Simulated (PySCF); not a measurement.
## NH$_{3}$: a changed input and its effect

System: NH$_{3}$.
Method of run A: RKS PBE0-D4/def2-TZVPP, density fitting (PySCF 2.14.0).

The geometry comes from this level: PBE0-D4/def2-TZVP. Text and figures count atoms from 1; the logs count them from 0 in places.

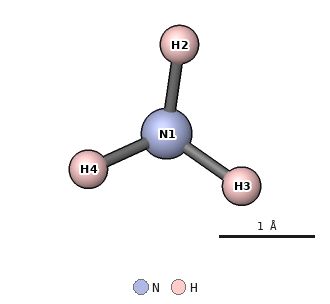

Fig. 1: The structure as given in the input (ball-and-stick view, seen on its broad side; atoms are numbered from 1 in the order of the input).

## Input, run A
```python
import json, numpy as np
from pyscf import gto, scf, dft, mp, cc
EV, BOHR = 27.211386245988, 0.529177210903
mol = gto.M(atom="""
N -0.372774 -0.530721 -0.487313
H -0.633949 -0.008461 -1.314417
H -1.220603 -0.939559 -0.113952
H 0.216400 -1.295619 -0.792539
""", basis="def2-tzvpp", charge=0, spin=0, max_memory=8670, verbose=0)
def mean_field(mol, dm=None):
    mf = dft.RKS(mol, xc="pbe0").density_fit()
    mf.conv_tol = 1e-9; mf.grids.level = 4
    mf.kernel(dm0=dm)
    if not mf.converged: mf = mf.newton().run(mf.mo_coeff, mf.mo_occ)
    assert mf.converged
    return mf
def d4(mol):
    from pyscf.dispersion.dftd4 import DFTD4Dispersion
    real = gto.M(atom=[(mol.atom_pure_symbol(i), mol.atom_coord(i)) for i in range(4)], unit='B', charge=mol.charge, spin=None, basis='def2-svp', verbose=0)
    r = DFTD4Dispersion(real, xc="pbe0", atm=True).get_dispersion(grad=True); return r["energy"], r["gradient"]
def energy_and_gradient(mol, dm=None):
    mf = mean_field(mol, dm); e, g = d4(mol)
    return mf, (mf.e_tot + e) * EV, (mf.nuc_grad_method().kernel()[:4] + g) * EV / BOHR
out = {}
mf = mean_field(mol); e = d4(mol)[0]
out.update(energy=(mf.e_tot + e) * EV, converged=True, dispersion=e * EV)
out['s2'] = mf.spin_square()[0]; out['nelec'] = mol.nelec
print(f"Total energy {out['energy']:.6f} eV, <S^2> {out['s2']:.4f}")
json.dump(out, open("out.json", "w"), default=float)
```

Launched with:
```bash
OMP_NUM_THREADS=4 python run.py
```

Hardware: 4 threads of Arm Neoverse V2, 23 GiB of memory available, shared host.

## Output (run A)
```
Total energy -1537.881901 eV, <S^2> 0.0000
```

For run B the input was changed thus:
```diff
-    mf = dft.RKS(mol, xc="pbe0").density_fit()
+    mf = dft.RKS(mol, xc="pbe").density_fit()
-    r = DFTD4Dispersion(real, xc="pbe0", atm=True).get_dispersion(grad=True); return r["energy"], r["gradient"]
+    r = DFTD4Dispersion(real, xc="pbe", atm=True).get_dispersion(grad=True); return r["energy"], r["gradient"]
```

What does this change do to the results?

The total energies belong to different models, so their difference says nothing on which is more stable or more accurate. The functional changes from PBE0 to PBE.

## Output (run B)
```
Total energy -1537.747354 eV, <S^2> 0.0000
```

## The two runs side by side

```csv
quantity,run A,run B
outcome,converged,converged
total energy (hartree),−56.516117,−56.511173
basis functions,73,73
wall time (shared host),1.2 s,1.3 s
```
